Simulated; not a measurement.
# MoS2/WS2 (heterobilayer): band gap by G0W0 on PBEsol, part 2 of 2

Aim: the quasiparticle gap of MoS2/WS2 (heterobilayer), starting from PBEsol.

PBEsol, then G0W0 on it, plane waves, PAW. Known limits of the many-body steps: finite bands, screening cutoff and k mesh; no spin-orbit coupling in G0W0.

So far. Step 2 (The PBEsol band structure): Over mesh and path the gap is 1.080 eV, from k = Γ to k = (0.167, 0.167, 0.000). The least direct gap found is 1.703 eV, at k = (0.333, 0.333, 0.000). On the 9×9×1 mesh alone the same run gives 1.170 eV, so that mesh misses an edge of PBEsol: 1.170 − 1.080 = +0.090 eV. The program's warnings for this run: pseudo functional mismatch; xc potential rough in thin density.

In doubt: masses and optical values from hybrid runs of this build are listed as unsure (in some of the runs), which bears on the screening that GW takes from such a start.

## (3) One-shot GW

G0W0 replaces the xc potential by a self-energy built once from the orbitals of the start. Levels are corrected in the window of bands that the input names, at points of the mesh.

This step: G0W0 on PBEsol, plane waves, PAW.

Contents of input.yaml:

```yaml
crystal:
  lattice:
    - [3.1163843718, 0.0, 0.0]
    - [-1.5581921859, 2.6988680339, 0.0]
    - [0.0, 0.0, 41.2]
  atoms:
    - { symbol: Mo, position: [0.3333333333, 0.6666666667, 0.4284835154] }
    - { symbol: S, position: [0.6666666667, 0.3333333333, 0.4664004256] }
    - { symbol: S, position: [0.6666666667, 0.3333333333, 0.3905485319] }
    - { symbol: W, position: [0.6666666667, 0.3333333333, 0.5712424273] }
    - { symbol: S, position: [0.3333333333, 0.6666666667, 0.6094514681] }
    - { symbol: S, position: [0.3333333333, 0.6666666667, 0.5330469004] }
  periodic: [true, true, false]
kpoints:
  mp_grid: { grid: [9, 9, 1] }
hamiltonian:
  xc: pbesol
  pseudopotentials: { kind: paw, paw: { folder: "./paw" } }
scf:
  occupations: { method: fixed }
  convergence: { dr2_threshold: 1.0e-10 }
gw:
  n_empty_bands: 671
  ecut_chi: 90.0
  qp_bands: [v2, c2]
  qp_kpoints: band_edges
  screening: { model: contour_deformation }
```

The run is started by

```bash
dft run input.yaml --threads 3 --pin off --max-ram 92160MiB --backend cuda --events-out ev --progress --plain --runs-dir out --devices 1 --max-vram 13GiB
```

Numbers of over 12 decimals in the logs are rounded to 6 here.

Output:

```text
[...]
GPUs: using 1 of 1 available (devices: 1).
[...]
GPU FFT provider: cuFFT
GPU libraries: cuBLAS 13.8.2, cuFFT 12.4.0, cuSOLVER 12.3.4
Crystal: 6 atoms, lattice volume = 346.521 Å³
Basis set: ecut = 420 eV, 6725 PW (Γ)
Bands: 32, of which v1, the nominal top of the filled ones, is band 26 counted from 1 (25 counted from 0)
Symmetry: 6 space group operations
[...]
k-points: 12 of 81 (time reversal used)
[...]
GPU buffer pool allocated for 165888 grid points (all kernels)
[...]
SCF iter   1: F=—  HF=-18702.020144 eV  |F-HF|=—  |Δ(HF+E_count)|=         —  Δρ=3.76e-2  dr2=6.77e0  ethr=3.10e-3  ⟨swp⟩=8.3  Hψ=2530  notcnv=0  defer=40
[...]
SCF iter  17: F=-18700.220520 eV  HF=-18700.220520 eV  |F-HF|=1.71e-10  |Δ(HF+E_count)|=  7.28e-12  Δρ=5.22e-8  dr2=3.73e-11  ethr=1.00e-12  ⟨swp⟩=13.8  Hψ=2529  notcnv=0
SCF 1 converged in 17 iterations: F = -18700.220520 eV  dr2 = 3.73e-11
[...]
NSCF: frozen V_eff on 12 k-points, pencils in batches of 32, up to order 128
the band table was solved once the SCF had ended and its energy, with any forces and stress, was formed, with the checks that follow a solve (2339 applications of the Hamiltonian). They found nothing against the state; the energy, forces and stress were not computed again (output.eigenvalues in the input reference)
[...]
NSCF: frozen V_eff on 12 k-points
WARN: eigensolver did not converge (k=0): 2 band(s) unlocked after 6 eigensolves, warm-restarted (20 sweeps on the last) at ethr=1.42e-11 eV (storage-precision floor; scheduled 1.00e-12 eV) (lowest unlocked band 700, counted from 0; max residual 2.13e-4 eV among the unlocked bands, 2.13e-4 eV over every band; other slots of this pass that fall short are told together in one closing line; warning suppressed until the next SCF loop or pass starts)
G₀W₀ screening: q 1/12
[... further progress lines ...]
[...]
SCF converged after 17 iterations
Free energy (F): -18700.220520 eV
[...]
Internal energy: -18700.220520 eV  (E = F + TS)
E sigma→0 (E₀):  -18700.220520 eV
Fermi energy:    -5.239922 eV
[...]
--- Band table (eV; the first three rows and the last of 12) ---
  k-point 0: bands = [... 22 lower, -7.2436, -7.2436, -6.2355, -5.2399, -2.9896, -2.9896, -2.7684, -2.7684, ... 2 higher]
  k-point 1: bands = [... 22 lower, -7.2082, -6.8005, -6.2578, -5.5922, -3.1960, -3.1485, -2.9889, -2.9427, ... 2 higher]
  k-point 2: bands = [... 22 lower, -7.4690, -7.0089, -6.6017, -6.4971, -3.7639, -3.3774, -3.2893, -3.0042, ... 2 higher]
  k-point 11: bands = [... 22 lower, -8.0956, -8.0918, -5.9677, -5.7250, -4.0224, -3.6654, -3.2101, -2.2881, ... 2 higher]
--- G₀W₀: contour deformation, 7 samples at zero and on the imaginary axis and 2 off it, 81 q-points, 671 empty bands' worth ---
  eigenvalues of the whole cell's RPA ε∞ on this k-mesh (on a slab, of 1 + 4πα/V) = 1.2450, 4.9376, 4.9376; static W/v taken at q = 0 is 0.377538
  band pass: the eigensolver left bands unlocked in 1 slot; of largest residual, k=0: 1 band unlocked, the lowest band 701 (counted from 1), max residual 1.27e-4 eV over all its bands; `*` marks the rows of those k-points, and any row can be off: every row's sums read bands of every k-point
  gw.qp_kpoints: band_edges: 10 of 12 stored k-points solved, in 1 pass; an edge of the gap read off the rows below is read off those points alone
    valence top: of the k-points left out ik 8 came nearest to being solved in a further pass, in band 25 (counted from 1, as in the quasiparticle table): it holds the edge there only if its correction is more favourable than any solved in that band by at least 1.026 eV; those differ by 0.212 eV
    conduction bottom: of the k-points left out ik 4 came nearest to being solved in a further pass, in band 27 (counted from 1, as in the quasiparticle table): it holds the edge there only if its correction is more favourable than any solved in that band by at least 0.579 eV; those differ by 0.184 eV
    ik  band        ε_KS         Σx   Σc(E_QP)       V_xc       Z   E_QP_lin       E_QP  E_QP is
     0    25     -6.2355   -18.4666     1.0227   -17.3284  0.7368    -6.3512    -6.3509  root *
     0    26     -5.2399   -19.2612     0.6396   -18.5362  0.7461    -5.3254    -5.3253  root *
     0    27     -2.9896   -13.7184    -4.1179   -18.4632  0.7348    -2.3533    -2.3627  root *
     0    28     -2.9896   -13.7184    -4.1179   -18.4632  0.7348    -2.3533    -2.3627  root *
     1    25     -6.2578   -18.7464     1.0525   -17.5888  0.7364    -6.3632    -6.3630  root
     1    26     -5.5922   -19.2344     0.8159   -18.3197  0.7448    -5.6910    -5.6908  root
     1    27     -3.1960   -13.5651    -4.0893   -18.2665  0.7327    -2.5745    -2.5839  root
     1    28     -3.1485   -13.8453    -4.0857   -18.5292  0.7362    -2.5415    -2.5503  root
     2    25     -6.6017   -19.1890     1.1999   -17.9224  0.7316    -6.6685    -6.6684  root
     2    26     -6.4971   -19.1464     1.1678   -17.8618  0.7391    -6.6141    -6.6139  root
     2    27     -3.7639   -13.4151    -3.8389   -17.8059  0.7422    -3.2057    -3.2120  root
     2    28     -3.3774   -14.3820    -3.9540   -18.9374  0.7293    -2.7671    -2.7760  root
     3    25     -7.1183   -18.6282     1.4720   -16.9987  0.7317    -7.2764    -7.2758  root
     3    26     -6.8988   -19.0051     1.3702   -17.5372  0.7327    -6.9967    -6.9964  root
     3    27     -3.5703   -14.1282    -4.1464   -18.9031  0.7344    -2.9326    -2.9420  root
     3    28     -3.5534   -15.3943    -4.1781   -20.2762  0.7267    -2.8373    -2.8495  root
     5    25     -6.4323   -19.2470     1.1519   -18.0219  0.7327    -6.5056    -6.5054  root
     5    26     -6.2159   -19.2282     1.0786   -18.0332  0.7414    -6.3326    -6.3324  root
     5    27     -3.7668   -13.4014    -3.7250   -17.6588  0.7431    -3.2288    -3.2344  root
     5    28     -3.4140   -13.6449    -4.0747   -18.3580  0.7426    -2.7666    -2.7757  root
     6    25     -6.7810   -19.7135     1.3257   -18.3668  0.7257    -6.8020    -6.8020  root
     6    26     -6.6906   -19.5357     1.3127   -18.0838  0.7393    -6.8304    -6.8299  root
     6    27     -4.0701   -13.5551    -3.7065   -17.8241  0.7464    -3.5017    -3.5077  root
     6    28     -3.5207   -13.8712    -3.9374   -18.3976  0.7434    -2.9242    -2.9317  root
     7    25     -6.5965   -19.0538     1.3143   -17.6167  0.7374    -6.7197    -6.7194  root
     7    26     -6.5115   -19.2408     1.2618   -17.8494  0.7406    -6.6414    -6.6411  root
     7    27     -3.6930   -14.5906    -4.0422   -19.2814  0.7360    -3.0350    -3.0444  root
     7    28     -3.1794   -15.4469    -4.3950   -20.5312  0.7282    -2.4771    -2.4901  root
     9    25     -6.6187   -19.5903     1.1540   -18.4391  0.7291    -6.6159    -6.6159  root
     9    26     -6.5130   -19.3492     1.1730   -18.0426  0.7422    -6.6469    -6.6467  root
     9    27     -3.9438   -13.7502    -3.7366   -18.0545  0.7464    -3.3700    -3.3762  root
     9    28     -3.2985   -13.7672    -3.9544   -18.2960  0.7431    -2.7165    -2.7241  root
    10    25     -6.2747   -18.9371     0.7878   -18.1386  0.7376    -6.2854    -6.2854  root
    10    26     -6.0955   -19.0094     0.7647   -18.1696  0.7456    -6.1706    -6.1705  root
    10    27     -3.6959   -15.8288    -3.9891   -20.5139  0.7287    -2.9887    -2.9999  root
    10    28     -3.2104   -15.3046    -3.9725   -19.8676  0.7442    -2.6122    -2.6200  root
    11    25     -5.9677   -19.0157     0.4593   -18.6105  0.7381    -5.9137    -5.9137  root
    11    26     -5.7250   -18.9259     0.4523   -18.4142  0.7499    -5.7844    -5.7843  root
    11    27     -4.0224   -16.1741    -3.7886   -20.6788  0.7324    -3.2960    -3.3065  root
    11    28     -3.6654   -15.8514    -3.6902   -20.1356  0.7522    -3.0651    -3.0714  root
```

The job ended after 1.7 min (1 × NVIDIA H100 80GB HBM3 (shared by 6 runs) with 3 threads of AMD EPYC 7R13 (Zen 3), shared host; peak memory 3.2 GiB; 2.2 min of CPU time).

This step gave:

- bands summed: 697
- plane waves in the screening matrix: 717
- q-points in the mesh: 81
- G0W0 gap over the corrected points: 1.818 eV
- k of the valence top: 0, 0, 0
- k of the conduction bottom: 0.1111, 0.2222, 0
- starting gap on the mesh: 1.170 eV
- Z at the valence top: 0.7461
- Z at the conduction bottom: 0.7464
- least direct G0W0 gap over the corrected points: 2.478 eV

Over 10 of 12 irreducible mesh points the G0W0 gap is 1.818 eV, from k = Γ to k = (0.111, 0.222, 0.000). The PBEsol gap of this run on the mesh is 1.170 eV. The two states that bound the G0W0 gap lie that far apart at the start, so the correction of the gap is 1.818 − 1.170 = +0.648 eV. The program's warnings for this run: eigensolver not converged; pseudo functional mismatch.

Labels follow the order of the start: v1 is the top filled band, c1 the lowest empty one; levels that stay degenerate share a row, the window can cut a multiplet, doubted levels are not marked in this list, bands outside the window were not corrected, and the list may be a part of the corrected levels. Levels before and after the correction, in eV, zero at the valence-band top of each column:

|  | conduction bottom | valence top |
| --- | --- | --- |
| Kohn-Sham | 1.17 | 0.00 |
| G0W0 | 1.82 | 0.00 |

|  | level | occupation | energy (eV) |
| --- | --- | --- | --- |
| Kohn-Sham | Γ v2 | 2 | -0.996 |
| Kohn-Sham | Γ v1 | 2 | 0.000 |
| Kohn-Sham | Γ c1-c2 | 0 | 2.250 |
| Kohn-Sham | (0.111 0.222 0) v2 | 2 | -1.541 |
| Kohn-Sham | (0.111 0.222 0) v1 | 2 | -1.451 |
| Kohn-Sham | (0.111 0.222 0) c1 | 0 | 1.170 |
| Kohn-Sham | (0.111 0.222 0) c2 | 0 | 1.719 |
| G0W0 | Γ v2 | 2 | -1.026 |
| G0W0 | Γ v1 | 2 | 0.000 |
| G0W0 | Γ c1-c2 | 0 | 2.963 |
| G0W0 | (0.111 0.222 0) v2 | 2 | -1.477 |
| G0W0 | (0.111 0.222 0) v1 | 2 | -1.505 |
| G0W0 | (0.111 0.222 0) c1 | 0 | 1.818 |
| G0W0 | (0.111 0.222 0) c2 | 0 | 2.394 |

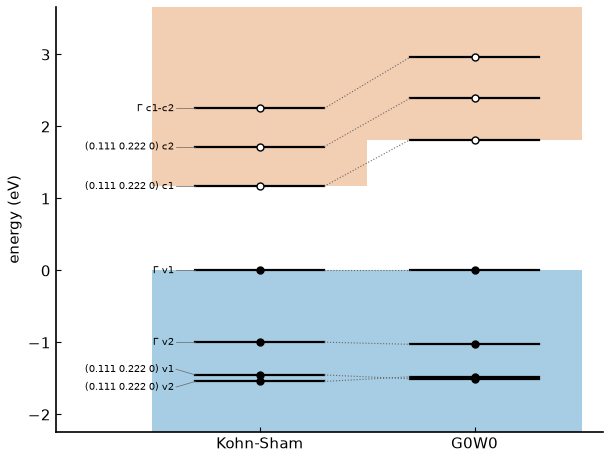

Levels before and after the correction. Shaded: valence and conduction bands. Filled marks are occupied levels, open marks empty ones.

The parts of the quasiparticle energy for the two states that bound the G0W0 gap, in eV on the run's own scale (QP = start + Σx + Σc − Vxc, with Σc at the quasiparticle energy):

| edge | k | band | start | Σx | Σc | Vxc | Z | QP |
| --- | --- | --- | --- | --- | --- | --- | --- | --- |
| valence top | Γ | 26 | −5.240 | −19.261 | 0.640 | −18.536 | 0.746 | −5.325 |
| conduction bottom | (0.111, 0.222, 0.000) | 27 | −4.070 | −13.555 | −3.707 | −17.824 | 0.746 | −3.508 |

## (4) Spin-orbit coupling

This run has two-component orbitals with spin-orbit coupling.

This step: DFT, PBEsol with spin-orbit coupling, plane waves, PAW.

input.yaml: that of step 3 with these lines changed.

```diff
@@ -15,13 +15,23 @@
   mp_grid: { grid: [9, 9, 1] }
+  band_path:
+    path:
+      - [0.0, 0.0, 0.0]
+      - [0.5, 0.0, 0.0]
+      - [0.3333333333, 0.3333333333, 0.0]
+      - [0.1666666667, 0.1666666667, 0.0]
+    npoints: 1
 hamiltonian:
   xc: pbesol
-  pseudopotentials: { kind: paw, paw: { folder: "./paw" } }
+  pseudopotentials: { kind: paw_fr, paw: { folder: "./paw" } }
 scf:
-  occupations: { method: fixed }
-  convergence: { dr2_threshold: 1.0e-10 }
-gw:
-  n_empty_bands: 671
-  ecut_chi: 90.0
-  qp_bands: [v2, c2]
-  qp_kpoints: band_edges
-  screening: { model: contour_deformation }
+  occupations: { method: fermi_dirac, width: 0.02 }
+  n_extra_bands: 12
+magnetization:
+  noncollinear: true
+  spin_orbit: true
+output:
+  eigenvalues: true
+  write_density: true
+  write_potential: true
+  elf: true
+  volumetric_format: npy
```

Output:

```text
[...]
GPUs: using 1 of 1 available (devices: 1).
[...]
non-collinear run that drives no moment, with spin-orbit: no starting moment large enough to seed its density (crystal.atoms[].spin), no starting occupations that ask for one, no magnetisation constraint and no magnetic field, so the semilocal B_xc is pinned to zero
[...]
GPU FFT provider: cuFFT
GPU libraries: cuBLAS 13.8.2, cuFFT 12.4.0, cuSOLVER 12.3.4
Crystal: 6 atoms, lattice volume = 346.521 Å³
Basis set: ecut = 420 eV, 6725 PW (Γ)
Bands: 64, of which v1, the nominal top of the filled ones, is band 52 counted from 1 (51 counted from 0)
Symmetry: 6 space group operations + 6 with time reversal
[...]
k-points: 12 of 81 (time reversal used)
Projection manifold: j_resolved (fully-relativistic pseudo-atomic orbitals)
[...]
GPU buffer pool allocated for 165888 grid points (all kernels)
[...]
SCF iter   1: F=—  HF=-18727.342518 eV  |F-HF|=—  |Δ(HF+E_count)|=         —  Δρ=3.78e-2  dr2=6.86e0  dr2_m=0.00e0 (ungated)  ethr=3.10e-3  |M|=0.00e0 ∫|m|=0.00e0 μB  |m|>n=0.0e0 m-floor=0.0e0 τ_xc=0.0e0  β_m=0.30  ⟨swp⟩=13.2  Hψ=6341  notcnv=0
[...]
spin=Noncollinear: Resta preconditioning applied to the charge; magnetization (m_x, m_y, m_z) channels mix plain (no charge-response kernel on spin).
SCF iter   2: F=—  HF=-18725.916515 eV  |F-HF|=—  |Δ(HF+E_count)|=    1.43e0  Δρ=1.71e-2  dr2=1.28e0  dr2_m=0.00e0 (ungated)  ethr=3.10e-3  |M|=0.00e0 ∫|m|=0.00e0 μB  |m|>n=0.0e0 m-floor=0.0e0 τ_xc=0.0e0  β_m=0.35  ⟨swp⟩=4.2  Hψ=1797  notcnv=0  defer=68
[...]
SCF iter  12: F=-18725.512393 eV  HF=-18725.512393 eV  |F-HF|=5.15e-8  |Δ(HF+E_count)|=   2.44e-7  Δρ=3.13e-6  dr2=9.30e-8  dr2_m=0.00e0 (ungated)  ethr=1.92e-10  |M|=0.00e0 ∫|m|=0.00e0 μB  |m|>n=0.0e0 m-floor=0.0e0 τ_xc=0.0e0  ⟨swp⟩=17.8  Hψ=5385  notcnv=0
SCF 1 converged in 12 iterations: F = -18725.512393 eV  dr2 = 9.30e-8
[...]
concurrent solve slots: 2 of 3 are kept, ahead of what memory takes: no pass of the eigensolver takes more rounds on 2
[...]
SCF converged after 12 iterations
Magnetization: |M| = 0.0000 μB,  M = (+0.0000, +0.0000, +0.0000) μB
Absolute magnetization: 0.0000 μB (∫|m|)
  site 0: m = (+0.0000, +0.0000, +0.0000) μB, |m| = 0.0000 μB  (R = 0.98 Å)
  site 1: m = (+0.0000, +0.0000, +0.0000) μB, |m| = 0.0000 μB  (R = 0.98 Å)
  site 2: m = (+0.0000, +0.0000, +0.0000) μB, |m| = 0.0000 μB  (R = 0.98 Å)
  site 3: m = (+0.0000, +0.0000, +0.0000) μB, |m| = 0.0000 μB  (R = 0.99 Å)
  site 4: m = (+0.0000, +0.0000, +0.0000) μB, |m| = 0.0000 μB  (R = 0.99 Å)
  site 5: m = (+0.0000, +0.0000, +0.0000) μB, |m| = 0.0000 μB  (R = 0.99 Å)
Free energy (F): -18725.512393 eV
[...]
Internal energy: -18725.512393 eV  (E = F + TS)
E sigma→0 (E₀):  -18725.512393 eV
Fermi energy:    -4.681277 eV
[...]
--- Band table (eV; the first three rows and the last of 12) ---
  k-point 0: bands = [... 48 lower, -6.2132, -6.2132, -5.2276, -5.2276, -3.0300, -3.0300, -2.9543, -2.9543, ... 8 higher]
  k-point 1: bands = [... 48 lower, -6.2450, -6.2383, -5.5852, -5.5778, -3.2192, -3.1957, -3.1554, -3.1434, ... 8 higher]
  k-point 2: bands = [... 48 lower, -6.5945, -6.5911, -6.4819, -6.4775, -3.7841, -3.7610, -3.3931, -3.3765, ... 8 higher]
  k-point 11: bands = [... 48 lower, -6.0213, -5.9973, -5.8152, -5.5350, -4.0253, -4.0239, -3.7315, -3.6704, ... 8 higher]
```

Run time: 20 s. Hardware: 1 × NVIDIA H100 80GB HBM3 (shared by 6 runs) with 3 threads; peak memory 1.2 GiB; 8.2 s of CPU time.

Numbers from this step:

```
gap                             : 1.039 eV
valence top at                  : Γ
conduction bottom at            : k = (0.167, 0.167, 0.000)
least direct gap                : 1.510 eV
cell height                     : 41.20 Å
thickness between outer atoms   : 9.019 Å
ionisation potential (top face) : 5.201 eV
electron affinity (top face)    : 4.162 eV
```

Over mesh and listed points the gap is 1.039 eV, from k = Γ to k = (0.167, 0.167, 0.000). The least direct gap found is 1.510 eV, at k = (0.333, 0.333, 0.000). On the 9×9×1 mesh alone the same run gives 1.133 eV, so that mesh misses an edge of PBEsol+SOC: 1.133 − 1.039 = +0.094 eV. PBEsol+SOC against PBEsol: 1.039 − 1.080 = −0.041 eV, with the same mesh, set of files (read in its fully relativistic form for the spin-orbit run) and cutoff, and both edges at the same k points. The spin-orbit run sees mesh and listed points alone, so its gap is an upper bound: the coupling can move an edge off these points, the more so as this crystal has no centre of inversion, and the change over the zone, its sign included where it is small, is not known. The program's warnings for this run: pseudo functional mismatch; xc potential rough in thin density.

## (5) The runs together

Each gap is the least one over the points named; times are wall times on shared hosts, not benchmarks. A G0W0 time includes the run's own self-consistent start. Runs with listed points see these and the mesh alone, so an edge that moves elsewhere is missed. Rows marked * are further runs, not shown as steps, whose inputs differ from the G0W0 step on the same start in the columns given; solver thresholds can differ too.

| level | mesh | files, cutoff | bands summed, screening | points | gap (eV) | valence top | conduction bottom | least direct gap (eV) | time |
| --- | --- | --- | --- | --- | --- | --- | --- | --- | --- |
| PBEsol | 9×9×1 | soft_1 PAW, 420 eV | - | mesh and path | 1.080 | Γ | (0.167, 0.167, 0.000) | 1.703 | 17 s |
| PBEsol+SOC | 9×9×1 | soft_1 PAW, 420 eV | - | mesh and listed points | 1.039 | Γ | (0.167, 0.167, 0.000) | 1.510 | 20 s |
| G0W0@PBEsol* | 9×9×1 | soft_1 PAW, 420 eV | 304, 50 eV | 10 of 12 irreducible mesh points | 1.758 | Γ | (0.111, 0.222, 0.000) | 2.496 | 42 s |
| G0W0@PBEsol | 9×9×1 | soft_1 PAW, 420 eV | 697, 90 eV | 10 of 12 irreducible mesh points | 1.818 | Γ | (0.111, 0.222, 0.000) | 2.478 | 1.7 min |

## (6) What came out

| Item | Value |
| --- | --- |
| PBEsol gap over mesh and path | 1.080 eV, from k = Γ to k = (0.167, 0.167, 0.000) |
| G0W0@PBEsol gap over 10 of 12 irreducible mesh points | 1.818 eV, from k = Γ to k = (0.111, 0.222, 0.000) |
| PBEsol+SOC gap over mesh and listed points | 1.039 eV |
| GW settings | 9×9×1 mesh, 671 empty bands, screening to 90 eV |
| known limits | finite bands, screening cutoff and k mesh; no spin-orbit coupling in G0W0 |

**Reading.** Over 10 of 12 irreducible mesh points the G0W0 gap is 1.818 eV, from k = Γ to k = (0.111, 0.222, 0.000). The PBEsol gap of this run on the mesh is 1.170 eV. The two states that bound the G0W0 gap lie that far apart at the start, so the correction of the gap is 1.818 − 1.170 = +0.648 eV. The valence state moves by −5.325 − (−5.240) = −0.085 eV and the conduction state by −3.508 − (−4.070) = +0.562 eV, on the run's own scale; with 304 bands the edge states move by +0.243 and +0.831 eV, so the split between the edges depends on the bands and cutoff. Over mesh and path, PBEsol puts the conduction bottom at k = (0.167, 0.167, 0.000), where no G0W0 correction was computed. The G0W0 gap over the whole zone is therefore not known from this run; at its settings it can only be equal to or under the 1.818 eV found, and no correction is carried over from another point. For the start itself the gap is 1.080 eV over mesh and path and 1.170 eV on the mesh of the G0W0 run. From 304 bands and 50 eV to 697 bands and 90 eV the gap moves by 1.818 − 1.758 = +0.060 eV; bands and screening cutoff rise together, so their parts are not told apart. Two runs can't test a law of convergence, so the limit is not known. G0W0 on other starts in this series, not shown as steps and not all at these settings: 2.015 eV on HSE06 (9×9×1, soft_1 PAW, 338 bands, 54 eV). PBEsol+SOC against PBEsol: 1.039 − 1.080 = −0.041 eV, with the same mesh, set of files (read in its fully relativistic form for the spin-orbit run) and cutoff, and both edges at the same k points. The spin-orbit run sees mesh and listed points alone, so its gap is an upper bound: the coupling can move an edge off these points, the more so as this crystal has no centre of inversion, and the change over the zone, its sign included where it is small, is not known. What spin-orbit coupling does to the G0W0 levels was not computed, so no sum with the G0W0 gap is formed. For the G0W0 step: the program's warnings for this run: eigensolver not converged; pseudo functional mismatch. For the further run with 304 bands on the 9×9×1 mesh, the program warns: pseudo functional mismatch. The G0W0 runs are scalar-relativistic. No pair of G0W0 runs that differ in the mesh alone is shown (9×9×1 is a supercell whose nearest images lie 28 Å apart), so the error from the mesh is not known here. G0W0 is shown with one set of atomic data (soft_1 PAW), so the error from the files is not known here.

[Paths, hosts, dates, memory and timing lines, banners, echoed tables and standing remarks are left out of the program output.]

[Logs are printed without paths, hosts, clocks, repeated set-up lines and the standing remarks that a program may print on its own settings, such as how far it seeks lower states.]

[Runs of the session that timed out or met a known fault of the program may be left out.]

[Cells called generated may have been cut or substituted from an entry of the Crystallography Open Database or the Materials Project.]

[Hosts, paths, dates, database ids (printed as entryN), source tags and the programs' standing remarks are cut or masked in the printed files.]
